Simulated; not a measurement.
Geometry relaxation of ZrHClF$_{4}$ (part 2 of 2)

ZrHClF$_{4}$; RHF/def2-SVP. The input holds or restrains some coordinates. It belongs to a series of runs on one base structure; here: pulled along the bonds that form and break, towards end B.

Geometry of the input (Å):
```
Zr 0.0000  0.0000  0.0000
Cl 0.0000  0.0000  2.8700
F  1.8671  0.0000  -0.6593
F  -0.9326  1.6157  -0.6593
F  -0.9326  -1.6157  -0.6593
F  -2.1637  0.0000  0.7189
H  -1.5793  0.0000  1.9315
```

```
  distance Zr 0 - F 5 = 1.9523 Å
  distance H 6 - Cl 1 = 1.3241 Å
  distance Zr 0 - Cl 1 = 3.7197 Å
  distance H 6 - F 5 = 2.1223 Å
1136 factors; integrals over basis functions are off by at most 1.2e-3 eV
mean field -24605.57841882 eV, -904.2383286317 hartree, gradient 1.4e-5 eV, S^2 0.000000; 1 other end points of the search recorded, 0 dependent functions left out
the calculation of the forces begins
reference -24605.57841882 eV, -904.2383286317 hartree; 33, 33 occupied and 77, 77 virtual orbitals, 1136 factors
Total energy: -24605.57841882 eV, -904.2383286317 hartree
Atom 0 at    -0.468055    -0.000000    -0.480998 Å, force    -0.533090    -0.000000     0.725548 eV/Å
Atom 1 at     0.000504     0.000000     3.209106 Å, force    -1.450053    -0.000000    -0.244673 eV/Å
Atom 2 at     1.343159    -0.000000     0.075925 Å, force    -0.003745     0.000000    -0.029552 eV/Å
Atom 3 at    -0.724319     1.562594    -1.517431 Å, force    -0.018505     0.018032    -0.104828 eV/Å
Atom 4 at    -0.724319    -1.562594    -1.517431 Å, force    -0.018505    -0.018032    -0.104828 eV/Å
Atom 5 at    -1.879719    -0.000000     0.867529 Å, force     0.522054     0.000000    -0.662985 eV/Å
Atom 6 at    -1.288351     0.000000     2.905801 Å, force     1.501843     0.000000     0.421318 eV/Å
Dipole moment:    -0.217606    -0.000000     0.036036 e Å
```

Trajectory as extended XYZ (Å, eV, eV/Å), 9 frames, from step=1 to step=9:
```
7
Properties=species:S:1:pos:R:3:forces:R:3 step=1 energy=-24602.69271
Zr    0.0000    0.0000    0.0000   -2.9733   0.0000  -1.1424
Cl    0.0000    0.0000    2.8700   -1.3902   0.0000  -2.7934
F     1.8671    0.0000   -0.6593   -2.1624   0.0000   0.8751
F    -0.9326    1.6157   -0.6593    2.3055  -1.6962   0.3989
F    -0.9326   -1.6157   -0.6593    2.3055   1.6962   0.3989
F    -2.1637    0.0000    0.7189    2.9318   0.0000   4.7509
H    -1.5793    0.0000    1.9315   -1.0169   0.0000  -2.4879
7
Properties=species:S:1:pos:R:3:forces:R:3 step=2 energy=-24602.60532
Zr   -0.0811    0.0000   -0.1750   -2.2737   0.0000   1.1271
Cl   -0.0977    0.0000    2.9990   -2.7666   0.0000  -3.2198
F     1.8401    0.0000   -0.6517   -1.7653   0.0000   0.5059
F    -0.9167    1.6163   -0.6670    1.3705   0.2724  -0.7919
F    -0.9167   -1.6163   -0.6670    1.3705  -0.2724  -0.7919
F    -2.1186    0.0000    0.6279    2.3425   0.0000   2.3014
H    -1.4503    0.0000    2.0764    1.7221   0.0000   0.8693
7
Properties=species:S:1:pos:R:3:forces:R:3 step=3 energy=-24603.02194
Zr   -0.1472    0.0000   -0.2777   -1.2338   0.0000   1.7355
Cl   -0.1669    0.0000    3.0829   -2.5442   0.0000  -2.7330
F     1.8164    0.0000   -0.6468   -1.7887   0.0000   0.4562
F    -0.9044    1.6331   -0.6862    0.7968   1.6701  -1.3249
F    -0.9044   -1.6331   -0.6862    0.7968  -1.6701  -1.3249
F    -2.0915    0.0000    0.5173    1.9206   0.0000   1.3201
H    -1.3432    0.0000    2.2392    2.0525   0.0000   1.8710
7
Properties=species:S:1:pos:R:3:forces:R:3 step=4 energy=-24603.80178
Zr   -0.2294    0.0000   -0.3900   -0.5829   0.0000   1.2028
Cl   -0.2218    0.0000    3.2099   -0.8292   0.0000  -1.2467
F     1.7427    0.0000   -0.6326   -1.4920   0.0000   0.4108
F    -0.8643    1.7144   -0.7663    0.6285   1.1374  -1.1719
F    -0.8643   -1.7144   -0.7663    0.6285  -1.1374  -1.1719
F    -2.0250    0.0000    0.4651    1.0921   0.0000   1.0925
H    -1.2790    0.0000    2.4227    0.5549   0.0000   0.8843
7
Properties=species:S:1:pos:R:3:forces:R:3 step=5 energy=-24604.54233
Zr   -0.2932    0.0000   -0.4203   -1.4248   0.0000   0.5527
Cl   -0.1994    0.0000    3.2733   -1.0854   0.0000  -1.1460
F     1.6245    0.0000   -0.5837   -0.2750   0.0000   0.4164
F    -0.7809    1.7669   -0.9344    0.4203  -0.1959  -0.6641
F    -0.7809   -1.7669   -0.9344    0.4203   0.1959  -0.6641
F    -1.9910    0.0000    0.5722    1.0237   0.0000   0.6269
H    -1.3200    0.0000    2.5697    0.9207   0.0000   0.8783
7
Properties=species:S:1:pos:R:3:forces:R:3 step=6 energy=-24605.00753
Zr   -0.3566    0.0000   -0.4486   -0.9634   0.0000   0.5689
Cl   -0.1464    0.0000    3.2610   -1.6641   0.0000  -0.9910
F     1.5602    0.0000   -0.4647   -0.3321   0.0000   0.4390
F    -0.7333    1.7439   -1.1221    0.1215  -0.4493  -0.4114
F    -0.7333   -1.7439   -1.1221    0.1215   0.4493  -0.4114
F    -1.9518    0.0000    0.7043    1.0803   0.0000  -0.0081
H    -1.3799    0.0000    2.7346    1.6363   0.0000   0.8139
7
Properties=species:S:1:pos:R:3:forces:R:3 step=7 energy=-24605.33989
Zr   -0.4000    0.0000   -0.4614   -0.6053   0.0000   0.3413
Cl   -0.1018    0.0000    3.2491   -1.7047   0.0000  -0.6524
F     1.5065    0.0000   -0.2818   -0.4780   0.0000   0.3087
F    -0.7315    1.6803   -1.3064    0.0634  -0.5653  -0.1095
F    -0.7315   -1.6803   -1.3064    0.0634   0.5653  -0.1095
F    -1.9029    0.0000    0.7986    0.8980   0.0000  -0.3897
H    -1.3800    0.0000    2.8508    1.7633   0.0000   0.6111
7
Properties=species:S:1:pos:R:3:forces:R:3 step=8 energy=-24605.53096
Zr   -0.4342    0.0000   -0.4596   -0.3722   0.0000   0.2004
Cl   -0.0580    0.0000    3.2438   -1.4307   0.0000  -0.4080
F     1.4418    0.0000   -0.0980   -0.4215   0.0000   0.1291
F    -0.7358    1.6012   -1.4458    0.0392  -0.3730   0.0530
F    -0.7358   -1.6012   -1.4458    0.0392   0.3730   0.0530
F    -1.8815    0.0000    0.8506    0.6454   0.0000  -0.5026
H    -1.3376    0.0000    2.8973    1.5007   0.0000   0.4751
7
Properties=species:S:1:pos:R:3:forces:R:3 step=9 energy=-24605.57842
Zr   -0.4681    0.0000   -0.4810   -0.5331   0.0000   0.7255
Cl    0.0005    0.0000    3.2091   -1.4501   0.0000  -0.2447
F     1.3432    0.0000    0.0759   -0.0037   0.0000  -0.0296
F    -0.7243    1.5626   -1.5174   -0.0185   0.0180  -0.1048
F    -0.7243   -1.5626   -1.5174   -0.0185  -0.0180  -0.1048
F    -1.8797    0.0000    0.8675    0.5221   0.0000  -0.6630
H    -1.2884    0.0000    2.9058    1.5018   0.0000   0.4213
```

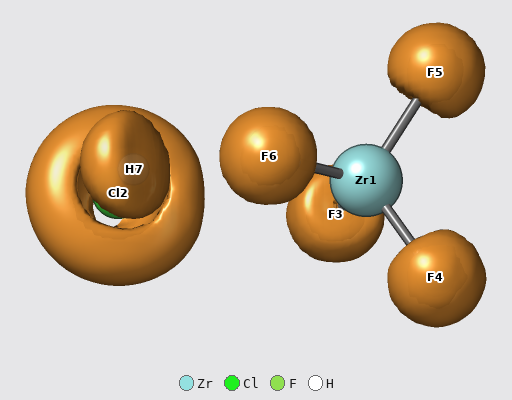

**Figure 1.** Isosurface of the electron localisation function at 0.8 (orange), seen from the side. Core shells and regions of very low density are left out. Along the contacts the grid gives the following. Zr1···Cl2 (3.72 Å): the ELF is only about 0 between them; a non-bonded, intermolecular contact. Zr–F (1.89 Å): the ELF peaks at about 0.85 in the valence shell of F, 0.5 Å from its nucleus, and drops to about 0.20 between the two atoms.

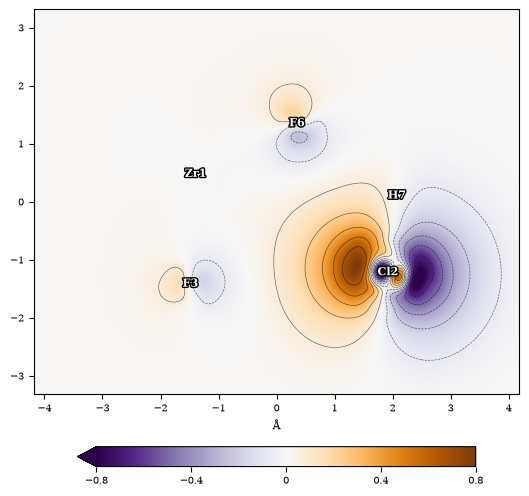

**Figure 2.** The HOMO−1 on the plane of atoms F3, Zr1 and F6 (values in Å⁻³ᐟ²; the overall sign is arbitrary). Its energy is −13.02 eV.

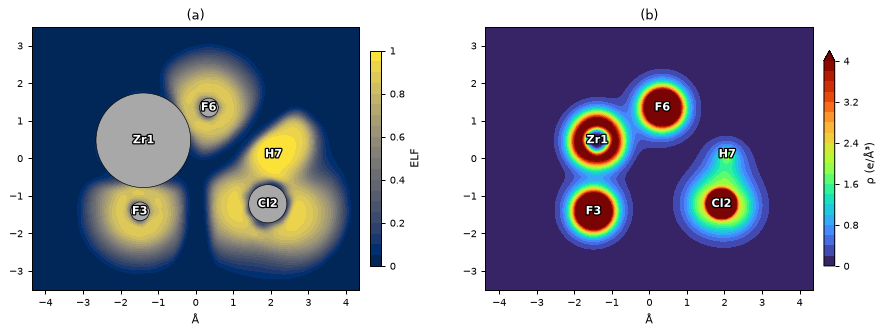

**Figure 3.** (a) electron localisation function; (b) total electron density on the plane of atoms F3, Zr1 and F6. Grey discs, where drawn, cover atomic cores. The section cuts through Zr, Cl, F and H sites. Cl–H (1.32 Å): ρ is about 1.8 e/Å³ halfway, with its minimum of 1.6 e/Å³ about 1.0 Å from Cl; the ELF climbs to about 1 towards the hydrogen, as it does in any bond to H.

Summary:

```json
{"quantity": "outcome", "value": "converged under the restraints of the input"}
{"quantity": "total energy", "value": "−24605.5784 eV"}
{"quantity": "mean-field energy", "value": "−24605.5784 eV"}
{"quantity": "largest force (length of the vector) at the end, held atoms and coordinates included", "value": "1.560 eV/Å"}
{"quantity": "hardware", "value": "2 threads of Arm Neoverse N1, 24 GiB of memory available, shared host"}
{"quantity": "wall time", "value": "29 s (CPU time 54 s)"}
{"quantity": "peak memory", "value": "0.24 GiB"}
```
